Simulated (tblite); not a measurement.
Run report: B3SiN3H7ClO, geometry relaxation

The run: geometry relaxation of B3SiN3H7ClO. Method and program: GFN2-xTB geometry optimisation, gas phase (tblite 0.8.0).

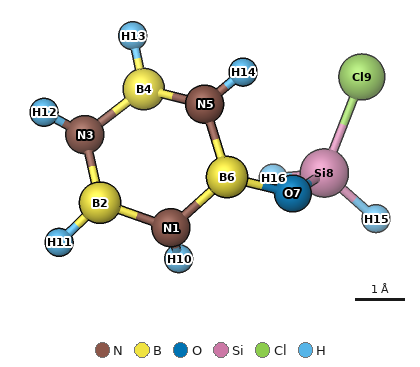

*The structure as given in the input (ball-and-stick view, seen at a tilt; atoms are numbered from 1 in the order of the input).*

**Input**
```
{"job": {"kind": "relax", "xc": "GFN2-xTB", "basis": "xTB"}, "charge": 0, "multiplicity": 1}
N      0.812262    -0.407652    -0.436145
B      0.948670    -0.583494     1.096556
N      0.029287     0.303304     1.968718
B     -0.541948     1.577608     1.302797
N      0.274373     2.104433     0.112992
B      0.769833     1.080581    -0.964995
O      0.290959     1.275794    -2.346839
Si    -1.390472     1.506742    -2.836180
Cl    -1.926608     3.536738    -2.620751
H      0.214005    -1.081570    -0.918470
H      1.105176    -1.685420     1.463498
H      0.282764     0.400446     2.938507
H     -0.999496     2.353022     1.988475
H     -0.026292     2.999201    -0.292575
H     -1.549721     1.100031    -4.221130
H     -2.241775     0.681886    -2.017729
```

The first line tells a small driver script what to run in tblite; the rest is the geometry in Å.

Run as:
```bash
OMP_NUM_THREADS=1 python <driver script> task.json out
```

**What the program printed**
```
step      E/eV     max force
  0    -723.52847    4.667
  1    -724.74742    3.223
  2    -726.04382    2.257
  3    -726.39135    1.750
  4    -726.62575    1.406
  5    -726.72896    1.231
  6    -726.89288    1.192
  7    -726.98412    1.036
  8    -727.06350    0.672
  9    -727.10106    0.516
 10    -727.12752    0.505
 11    -727.15330    0.507
 12    -727.19290    0.557
 13    -727.23277    0.508
 14    -727.26267    1.047
 15    -727.29562    0.471
 16    -727.32746    0.529
 17    -727.38784    0.485
 18    -727.39913    0.277
 19    -727.41191    0.292
 20    -727.42343    0.379
 21    -727.44140    0.355
 22    -727.45671    0.301
 23    -727.46855    0.260
 24    -727.47672    0.206
 25    -727.48202    0.194
 26    -727.48560    0.172
 27    -727.48891    0.164
 28    -727.49274    0.177
 29    -727.49752    0.172
 30    -727.50120    0.161
 31    -727.50418    0.122
 32    -727.50735    0.155
 33    -727.51229    0.238
 34    -727.51986    0.306
 35    -727.52988    0.356
 36    -727.54057    0.287
 37    -727.55016    0.224
 38    -727.55818    0.230
 39    -727.56636    0.244
 40    -727.57566    0.242
 41    -727.58475    0.268
 42    -727.59165    0.235
 43    -727.59918    0.198
 44    -727.60642    0.199
 45    -727.61259    0.236
 46    -727.61795    0.203
 47    -727.62288    0.197
 48    -727.62787    0.227
 49    -727.63264    0.136
 50    -727.63636    0.141
 51    -727.63909    0.159
 52    -727.64150    0.151
 53    -727.64336    0.102
 54    -727.64484    0.111
 55    -727.64621    0.085
 56    -727.64768    0.111
 57    -727.64925    0.116
 58    -727.65071    0.103
 59    -727.65182    0.088
 60    -727.65249    0.072
 61    -727.65296    0.060
 62    -727.65346    0.049
 63    -727.65405    0.067
 64    -727.65463    0.073
 65    -727.65513    0.062
 66    -727.65540    0.030
 67    -727.65555    0.026
 68    -727.65569    0.023
 69    -727.65581    0.023
 70    -727.65592    0.026
 71    -727.65607    0.030
 72    -727.65623    0.031
 73    -727.65640    0.026
 74    -727.65654    0.023
 75    -727.65664    0.024
 76    -727.65674    0.022
 77    -727.65689    0.034
 78    -727.65708    0.041
 79    -727.65729    0.050
 80    -727.65750    0.058
 81    -727.65773    0.060
 82    -727.65795    0.040
 83    -727.65817    0.039
 84    -727.65842    0.052
 85    -727.65871    0.058
 86    -727.65904    0.052
 87    -727.65944    0.041
 88    -727.65985    0.040
 89    -727.66025    0.049
 90    -727.66065    0.054
 91    -727.66108    0.051
 92    -727.66154    0.048
 93    -727.66204    0.049
 94    -727.66253    0.061
 95    -727.66295    0.056
 96    -727.66329    0.059
 97    -727.66356    0.037
 98    -727.66380    0.030
 99    -727.66394    0.033
100    -727.66411    0.026
101    -727.66422    0.021
102    -727.66430    0.018
103    -727.66433    0.014
104    -727.66436    0.014
105    -727.66439    0.011
106    -727.66442    0.013
107    -727.66446    0.014
108    -727.66449    0.022
109    -727.66453    0.025
110    -727.66458    0.021
111    -727.66462    0.016
112    -727.66466    0.013
113    -727.66468    0.012
114    -727.66469    0.008
```

**Trajectory as extended XYZ (Å, eV, eV/Å), 14 of the 30 frames kept, from step=0 to step=114**
```
16
Properties=species:S:1:pos:R:3:forces:R:3 step=0 energy=-723.52847
N     0.8123   -0.4077   -0.4361    0.2030   3.0440   1.2910
B     0.9487   -0.5835    1.0966   -3.5610   0.8560  -0.9260
N     0.0293    0.3033    1.9687    1.6940   0.8170  -3.4000
B    -0.5419    1.5776    1.3028    4.5230  -0.8530  -0.7720
N     0.2744    2.1044    0.1130   -1.0780  -2.2730  -0.4150
B     0.7698    1.0806   -0.9650   -3.5940  -1.6120   1.0130
O     0.2910    1.2758   -2.3468   -1.8780   0.2010   1.2760
Si   -1.3905    1.5067   -2.8362    2.6650   0.7090   0.8410
Cl   -1.9266    3.5367   -2.6208    0.3760  -1.2440  -0.1100
H     0.2140   -1.0816   -0.9185    1.0240   0.3800   0.0820
H     1.1052   -1.6854    1.4635    0.5770   0.2440   0.1580
H     0.2828    0.4004    2.9385   -0.4770  -0.2670   0.0150
H    -0.9995    2.3530    1.9885   -0.9420   0.4980   0.2740
H    -0.0263    2.9992   -0.2926    0.2660  -0.5970   0.3600
H    -1.5497    1.1000   -4.2211    0.3880   0.1450  -0.0580
H    -2.2418    0.6819   -2.0177   -0.1870  -0.0470   0.3720
16
Properties=species:S:1:pos:R:3:forces:R:3 step=8 energy=-727.06350
N     0.6023   -0.3290   -0.3829   -0.1270   0.0300   0.0000
B     0.7121   -0.5711    1.0255    0.1320  -0.2080  -0.4520
N     0.2802    0.4632    1.8783   -0.1250  -0.0360   0.1230
B    -0.1760    1.7183    1.4073   -0.2430  -0.0640  -0.1820
N     0.1353    2.0415    0.0688    0.1910  -0.1840  -0.4350
B     0.3656    0.9876   -0.8632    0.0150   0.0170  -0.2530
O     0.1317    1.2201   -2.2275    0.1250  -0.1430   0.4100
Si   -1.3399    1.4890   -2.7945   -0.0920   0.1040  -0.0770
Cl   -1.8516    3.4185   -2.6269   -0.0190   0.1750   0.0120
H     0.5565   -1.1102   -1.0364    0.3590   0.4230   0.2880
H     1.1154   -1.5970    1.4253   -0.1370  -0.0260   0.0310
H     0.1466    0.2500    2.8529    0.0710  -0.0150   0.0970
H    -0.9736    2.3497    1.9649    0.1780   0.3970   0.5120
H    -0.0271    2.9714   -0.2987   -0.1300  -0.2230   0.0910
H    -1.3682    1.1383   -4.1908    0.2170  -0.0990  -0.2570
H    -2.2582    0.7214   -1.9853   -0.4160  -0.1480   0.0920
16
Properties=species:S:1:pos:R:3:forces:R:3 step=16 energy=-727.32746
N     0.6105   -0.3143   -0.3786    0.1930   0.2560   0.1580
B     0.6588   -0.5801    1.0131    0.1670  -0.2150  -0.3000
N     0.2142    0.4451    1.8670   -0.0790  -0.1240   0.0680
B    -0.1891    1.7267    1.4347    0.2800   0.0560  -0.0420
N     0.0649    2.0003    0.0744   -0.2630   0.0910  -0.3790
B     0.2906    0.9699   -0.8764    0.0100  -0.0340   0.0500
O     0.0223    1.1561   -2.2241    0.1210  -0.0560   0.4070
Si   -1.4269    1.4644   -2.8340    0.1630   0.1410   0.0260
Cl   -1.8294    3.4273   -2.6346   -0.0920   0.0460  -0.0690
H     0.8584   -1.0216   -1.0379    0.0410  -0.3650  -0.2430
H     1.0392   -1.6142    1.4077   -0.0470  -0.0510   0.0670
H     0.1657    0.2221    2.8381   -0.1010  -0.0170   0.5190
H    -0.6954    2.5016    2.1434    0.0690   0.1370   0.1060
H    -0.1237    2.9116   -0.3057   -0.1460   0.2000   0.0420
H    -1.1789    1.1191   -4.2127   -0.1350  -0.0410  -0.2380
H    -2.4302    0.7475   -2.0575   -0.1820  -0.0260  -0.1710
16
Properties=species:S:1:pos:R:3:forces:R:3 step=28 energy=-727.49274
N     0.7287   -0.2805   -0.3411    0.0580  -0.0410   0.0080
B     0.6848   -0.6010    1.0383   -0.1040   0.0860   0.1150
N     0.2327    0.4171    1.9188    0.0120   0.0530  -0.0340
B    -0.0684    1.7398    1.4932   -0.0430  -0.0640   0.0750
N    -0.0541    1.9774    0.0965    0.0110   0.0260   0.1340
B     0.2364    0.9523   -0.8402   -0.0450  -0.0270   0.0990
O    -0.0857    1.0915   -2.1679   -0.0170   0.0130  -0.0580
Si   -1.4401    1.4840   -2.9249    0.0060  -0.0390  -0.0710
Cl   -1.8497    3.4429   -2.7334    0.0170   0.1040  -0.0470
H     1.0305   -0.9766   -1.0037   -0.0610  -0.0520  -0.0270
H     0.9581   -1.6710    1.4299    0.0610  -0.0030  -0.0190
H     0.1154    0.1933    2.8967    0.1290   0.0360  -0.0620
H    -0.3553    2.5873    2.2552    0.0100  -0.0630  -0.0490
H    -0.3420    2.8773   -0.2563   -0.0020   0.0030   0.0140
H    -1.1591    1.1349   -4.3043    0.0610   0.0360  -0.0690
H    -2.5811    0.7928   -2.3400   -0.0910  -0.0680  -0.0070
16
Properties=species:S:1:pos:R:3:forces:R:3 step=36 energy=-727.54057
N     0.6802   -0.3045   -0.3209   -0.1660   0.1670   0.1640
B     0.6954   -0.5990    1.0655    0.2120   0.0370   0.0860
N     0.3300    0.4335    1.9688   -0.0950  -0.1110  -0.0740
B    -0.0486    1.7389    1.5572    0.1630  -0.1300   0.0370
N    -0.1007    1.9596    0.1610   -0.0960  -0.0460   0.0000
B     0.1439    0.9260   -0.7886   -0.0820   0.1020  -0.0520
O    -0.2285    1.0784   -2.0982    0.0130  -0.0530  -0.1580
Si   -1.4651    1.4872   -3.0267    0.0400  -0.0640   0.1000
Cl   -1.7944    3.4666   -2.8997   -0.0930   0.1150   0.0450
H     0.9474   -1.0189   -0.9775   -0.0800   0.0030  -0.0870
H     1.0229   -1.6608    1.4375   -0.0040  -0.0190   0.0580
H     0.3111    0.2078    2.9515    0.0590   0.0670   0.0050
H    -0.3022    2.5885    2.3229   -0.0220  -0.0160   0.0100
H    -0.4272    2.8543   -0.1727    0.0150  -0.0470  -0.0700
H    -1.0579    1.2381   -4.4016    0.0800  -0.1180   0.0550
H    -2.6552    0.7659   -2.5615    0.0570   0.1130  -0.1200
16
Properties=species:S:1:pos:R:3:forces:R:3 step=44 energy=-727.60642
N     0.5339   -0.3299   -0.2785   -0.0340   0.0430   0.1110
B     0.7500   -0.6015    1.0964    0.0060   0.0360   0.0430
N     0.4434    0.4381    2.0126    0.0400  -0.0360  -0.1290
B    -0.0215    1.7173    1.6119   -0.0070  -0.0760   0.0470
N    -0.2222    1.9227    0.2255    0.0180   0.0130  -0.1280
B    -0.0282    0.8907   -0.7361    0.1030   0.1130  -0.0380
O    -0.3608    1.0372   -2.0572   -0.1020   0.0770   0.0550
Si   -1.4531    1.5157   -3.1223    0.0530  -0.0460   0.0850
Cl   -1.7875    3.5040   -3.0319   -0.0240  -0.0210   0.0690
H     0.7662   -1.0199   -0.9707   -0.0480  -0.1830  -0.0620
H     1.1475   -1.6438    1.4625    0.0300   0.0380  -0.0420
H     0.5983    0.2673    2.9939   -0.0440   0.0040   0.0130
H    -0.2589    2.5533    2.3963    0.0470   0.0670   0.0020
H    -0.4979    2.8345   -0.1073   -0.1460  -0.0470   0.0290
H    -0.8453    1.2602   -4.4183    0.0490  -0.0760  -0.0070
H    -2.7127    0.8155   -2.8601    0.0610   0.0920  -0.0480
16
Properties=species:S:1:pos:R:3:forces:R:3 step=52 energy=-727.64150
N     0.4465   -0.3550   -0.2582    0.0340  -0.0140   0.1360
B     0.7823   -0.5994    1.0995    0.0410   0.0980   0.0370
N     0.5392    0.4539    2.0190   -0.0150  -0.0120  -0.1100
B     0.0103    1.7171    1.6498    0.0400  -0.0850   0.0030
N    -0.2916    1.9014    0.2806   -0.0510   0.0390  -0.1360
B    -0.1197    0.8761   -0.6912   -0.0290  -0.0270  -0.0150
O    -0.4965    1.0385   -1.9915   -0.0130  -0.0260  -0.0190
Si   -1.4214    1.5273   -3.1918   -0.0120   0.0350   0.0580
Cl   -1.7846    3.5089   -3.0883    0.0510   0.0450   0.0030
H     0.6075   -1.0802   -0.9389   -0.0420   0.0100  -0.0450
H     1.2514   -1.6186    1.4492   -0.0500   0.0380  -0.0610
H     0.7633    0.3060    2.9885    0.0290  -0.0530   0.0920
H    -0.1756    2.5624    2.4379    0.0110   0.0370   0.0150
H    -0.6599    2.7876   -0.0308   -0.0330  -0.0160   0.0060
H    -0.6671    1.2420   -4.4045    0.0270   0.0080   0.0260
H    -2.7331    0.8937   -3.1127    0.0130  -0.0790   0.0120
16
Properties=species:S:1:pos:R:3:forces:R:3 step=64 energy=-727.65463
N     0.3690   -0.3697   -0.2335    0.0130  -0.0070  -0.0270
B     0.8114   -0.5854    1.0945    0.0160  -0.0170  -0.0210
N     0.6209    0.4743    2.0140   -0.0250   0.0410   0.0160
B     0.0340    1.7166    1.6651   -0.0220   0.0640  -0.0280
N    -0.3808    1.8786    0.3184    0.0150  -0.0030   0.0100
B    -0.2311    0.8505   -0.6526   -0.0140  -0.0410   0.0080
O    -0.6431    0.9945   -1.9392   -0.0180   0.0060  -0.0180
Si   -1.4045    1.5379   -3.2252   -0.0140  -0.0010   0.0610
Cl   -1.7136    3.5309   -3.1294    0.0050  -0.0200   0.0170
H     0.4808   -1.0999   -0.9203   -0.0010   0.0190   0.0170
H     1.3153   -1.5952    1.4096   -0.0030  -0.0260   0.0130
H     0.9172    0.3408    2.9686    0.0120  -0.0030  -0.0120
H    -0.1041    2.5771    2.4514    0.0010  -0.0240  -0.0240
H    -0.7960    2.7497    0.0240    0.0000  -0.0070   0.0260
H    -0.5120    1.2719   -4.3451   -0.0060  -0.0030  -0.0220
H    -2.7124    0.8892   -3.2836    0.0430   0.0230  -0.0170
16
Properties=species:S:1:pos:R:3:forces:R:3 step=72 energy=-727.65623
N     0.3507   -0.3759   -0.2282    0.0070  -0.0110  -0.0020
B     0.8177   -0.5827    1.0931    0.0080  -0.0120  -0.0140
N     0.6434    0.4843    2.0085    0.0040   0.0050   0.0200
B     0.0437    1.7222    1.6647   -0.0080   0.0050   0.0120
N    -0.4086    1.8687    0.3296   -0.0050  -0.0120   0.0090
B    -0.2705    0.8363   -0.6389    0.0270  -0.0040  -0.0040
O    -0.7002    0.9737   -1.9197   -0.0050  -0.0050  -0.0030
Si   -1.3939    1.5409   -3.2317   -0.0170   0.0080   0.0110
Cl   -1.6918    3.5333   -3.1226    0.0070   0.0000   0.0160
H     0.4582   -1.1052   -0.9166   -0.0050   0.0070   0.0240
H     1.3263   -1.5913    1.4080   -0.0040  -0.0030   0.0000
H     0.9663    0.3571    2.9560   -0.0050   0.0120  -0.0280
H    -0.0749    2.5862    2.4493   -0.0090  -0.0040  -0.0220
H    -0.8449    2.7326    0.0466    0.0030   0.0100  -0.0120
H    -0.4721    1.2799   -4.3299    0.0120   0.0040   0.0000
H    -2.6987    0.9014   -3.3515   -0.0120  -0.0010  -0.0080
16
Properties=species:S:1:pos:R:3:forces:R:3 step=80 energy=-727.65750
N     0.3387   -0.3855   -0.2224   -0.0080   0.0080  -0.0080
B     0.8256   -0.5795    1.0936   -0.0010  -0.0110  -0.0140
N     0.6650    0.4975    2.0003    0.0020   0.0000  -0.0170
B     0.0446    1.7257    1.6570    0.0030   0.0030   0.0100
N    -0.4301    1.8573    0.3286    0.0050  -0.0070  -0.0110
B    -0.2950    0.8198   -0.6352   -0.0030  -0.0100   0.0070
O    -0.7498    0.9449   -1.9090    0.0220  -0.0420   0.0330
Si   -1.3901    1.5457   -3.2326   -0.0170   0.0140   0.0210
Cl   -1.6639    3.5386   -3.0748   -0.0040  -0.0020  -0.0070
H     0.4372   -1.1217   -0.9040   -0.0050  -0.0080   0.0040
H     1.3334   -1.5891    1.4102    0.0020   0.0280   0.0000
H     1.0144    0.3822    2.9389   -0.0160   0.0160   0.0180
H    -0.0761    2.5968    2.4329    0.0080  -0.0110   0.0000
H    -0.8761    2.7165    0.0454    0.0010  -0.0050  -0.0100
H    -0.4327    1.2942   -4.3013    0.0130   0.0170  -0.0280
H    -2.6943    0.9183   -3.4108   -0.0030   0.0120   0.0020
16
Properties=species:S:1:pos:R:3:forces:R:3 step=88 energy=-727.65985
N     0.3521   -0.4040   -0.2201    0.0030   0.0130   0.0090
B     0.8329   -0.5765    1.1006   -0.0130  -0.0330   0.0180
N     0.6628    0.5121    1.9919    0.0090  -0.0010  -0.0080
B     0.0419    1.7339    1.6297   -0.0290  -0.0050   0.0140
N    -0.4194    1.8498    0.2954   -0.0070  -0.0210  -0.0210
B    -0.2847    0.7931   -0.6472   -0.0220  -0.0170  -0.0190
O    -0.7535    0.8819   -1.9205    0.0100   0.0230  -0.0030
Si   -1.3922    1.5541   -3.2119   -0.0080   0.0150  -0.0220
Cl   -1.6491    3.5437   -2.9777    0.0050  -0.0210   0.0010
H     0.4488   -1.1499   -0.8923   -0.0040   0.0120   0.0340
H     1.3306   -1.5847    1.4335    0.0310   0.0170   0.0190
H     0.9951    0.4157    2.9390    0.0050  -0.0290  -0.0030
H    -0.1012    2.6012    2.4053    0.0170   0.0260  -0.0210
H    -0.8700    2.7013   -0.0037    0.0070  -0.0080  -0.0010
H    -0.4379    1.3386   -4.2934   -0.0100   0.0230  -0.0060
H    -2.7052    0.9514   -3.4119    0.0090   0.0080   0.0090
16
Properties=species:S:1:pos:R:3:forces:R:3 step=100 energy=-727.66411
N     0.3535   -0.4410   -0.2062    0.0090  -0.0010  -0.0100
B     0.8354   -0.5770    1.1191   -0.0140   0.0060   0.0010
N     0.6462    0.5277    1.9855   -0.0030  -0.0070   0.0250
B     0.0249    1.7395    1.5899    0.0130  -0.0080  -0.0020
N    -0.4268    1.8197    0.2495    0.0080  -0.0030   0.0050
B    -0.2841    0.7428   -0.6682   -0.0080  -0.0020   0.0080
O    -0.7390    0.8150   -1.9506    0.0140   0.0060  -0.0130
Si   -1.3909    1.5748   -3.1895    0.0040  -0.0190   0.0100
Cl   -1.6264    3.5478   -2.8333   -0.0020   0.0180   0.0060
H     0.4652   -1.2036   -0.8561   -0.0110   0.0070  -0.0020
H     1.3633   -1.5604    1.4786   -0.0030  -0.0060  -0.0070
H     0.9709    0.4448    2.9369    0.0020   0.0220  -0.0140
H    -0.1099    2.6351    2.3341   -0.0020   0.0040  -0.0030
H    -0.8636    2.6686   -0.0766   -0.0080  -0.0130   0.0040
H    -0.4532    1.4263   -4.2952   -0.0010   0.0020  -0.0070
H    -2.7145    1.0017   -3.4012    0.0010  -0.0060  -0.0010
16
Properties=species:S:1:pos:R:3:forces:R:3 step=108 energy=-727.66449
N     0.3552   -0.4425   -0.2054    0.0020  -0.0020  -0.0060
B     0.8308   -0.5785    1.1223    0.0050   0.0020  -0.0040
N     0.6417    0.5271    1.9879    0.0060   0.0000   0.0030
B     0.0253    1.7395    1.5874   -0.0080  -0.0020  -0.0060
N    -0.4237    1.8172    0.2464   -0.0090   0.0020  -0.0030
B    -0.2782    0.7413   -0.6713   -0.0010   0.0000   0.0000
O    -0.7221    0.8162   -1.9579    0.0050   0.0020   0.0000
Si   -1.3908    1.5772   -3.1873    0.0070  -0.0210   0.0010
Cl   -1.6283    3.5486   -2.8216   -0.0040   0.0090   0.0020
H     0.4674   -1.2051   -0.8550   -0.0020  -0.0050  -0.0010
H     1.3591   -1.5624    1.4797   -0.0080  -0.0050   0.0080
H     0.9673    0.4503    2.9391    0.0050  -0.0010  -0.0030
H    -0.1117    2.6384    2.3270    0.0040   0.0020   0.0080
H    -0.8642    2.6633   -0.0803   -0.0040   0.0100  -0.0010
H    -0.4632    1.4322   -4.3021    0.0000   0.0060  -0.0020
H    -2.7137    0.9988   -3.3920    0.0030   0.0010   0.0040
16
Properties=species:S:1:pos:R:3:forces:R:3 step=114 energy=-727.66469
N     0.3577   -0.4420   -0.2061   -0.0010   0.0020  -0.0020
B     0.8283   -0.5796    1.1232    0.0010   0.0000  -0.0040
N     0.6416    0.5278    1.9871    0.0010   0.0000   0.0000
B     0.0238    1.7397    1.5867    0.0010   0.0030  -0.0010
N    -0.4242    1.8183    0.2451    0.0000  -0.0060   0.0020
B    -0.2719    0.7436   -0.6732    0.0000  -0.0010  -0.0020
O    -0.7056    0.8192   -1.9634    0.0010   0.0020   0.0010
Si   -1.3890    1.5755   -3.1872   -0.0030   0.0070   0.0010
Cl   -1.6326    3.5469   -2.8181   -0.0030  -0.0050  -0.0010
H     0.4691   -1.2051   -0.8555   -0.0010   0.0030   0.0020
H     1.3479   -1.5670    1.4840   -0.0020   0.0010   0.0050
H     0.9678    0.4509    2.9382   -0.0010   0.0020  -0.0010
H    -0.1130    2.6382    2.3273    0.0020  -0.0040   0.0000
H    -0.8654    2.6649   -0.0809    0.0030  -0.0050  -0.0020
H    -0.4714    1.4372   -4.3110    0.0020   0.0000   0.0030
H    -2.7119    0.9932   -3.3795    0.0010  -0.0010   0.0000
```

**Summary**

| quantity | value |
| --- | --- |
| outcome | converged |
| total energy | −727.6647 eV |
| hardware | 1 CPU thread, shared host |
| wall time | 3.2 s |
| peak memory | 0.18 GiB |

Hardware: one thread of Arm Neoverse V2. The machine was shared with other jobs.
